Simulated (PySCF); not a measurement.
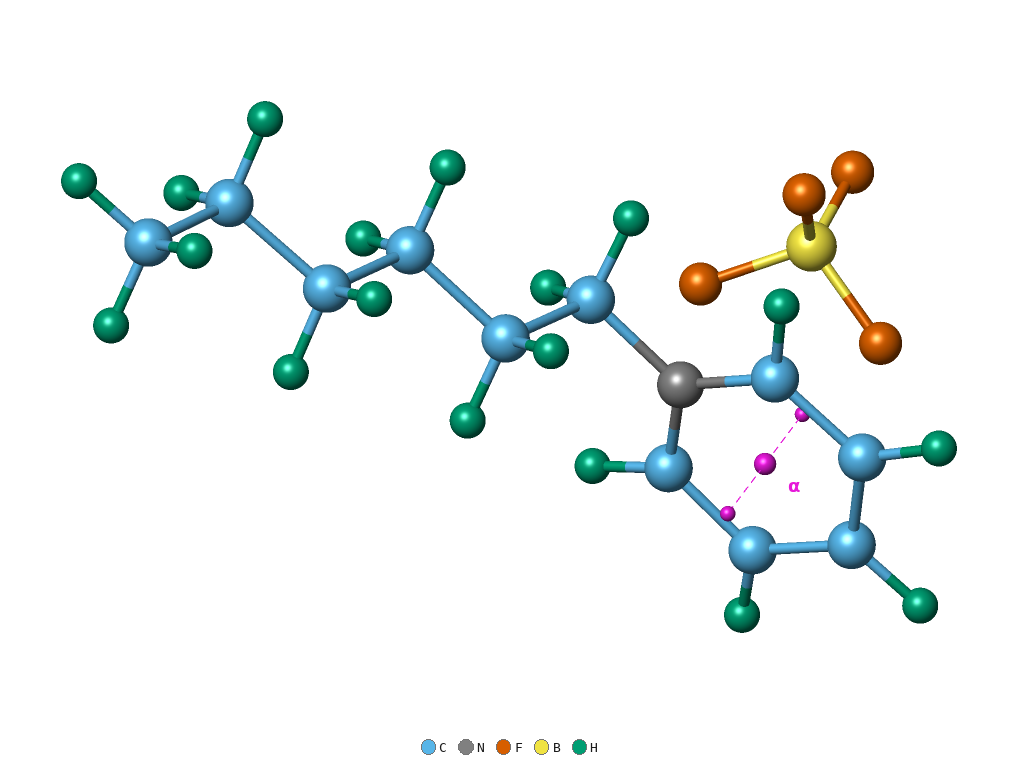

The small points mark where nucleus-independent chemical shifts (NICS) were computed: at the centre of each lettered ring and 1 Å above and below it. The computed structure is the end point of a GFN2-xTB optimisation. No frequency run is at hand to confirm it as a minimum. Level of theory: GIAO KT3/pcSseg-1 NMR shielding, non-relativistic, gas phase (PySCF 2.14.0).

Give NICS(0), NICS(1) and the out-of-plane component NICS(1)zz for each ring (means of the two sides).

```csv
ring,members,NICS(0),NICS(1),NICS(1)zz
α,C5N,−8.1,−9.5,−28.8
```

Values in ppm.

What do the values say about the ring currents?

Ring α: diatropic, as in an aromatic ring. NICS is one index among several.

The geometry is semi-empirical. Around B such bond lengths and angles can be off by a tenth of an ångström or more and by several degrees, and values that hang on the shape move with them.

Run time: the KT3/pcSseg-1 NMR shielding run behind this (35 atoms in its input) took 56 s on one thread of Arm Neoverse N1, with a peak memory of 0.58 GiB. The host was shared, so the time is rough.
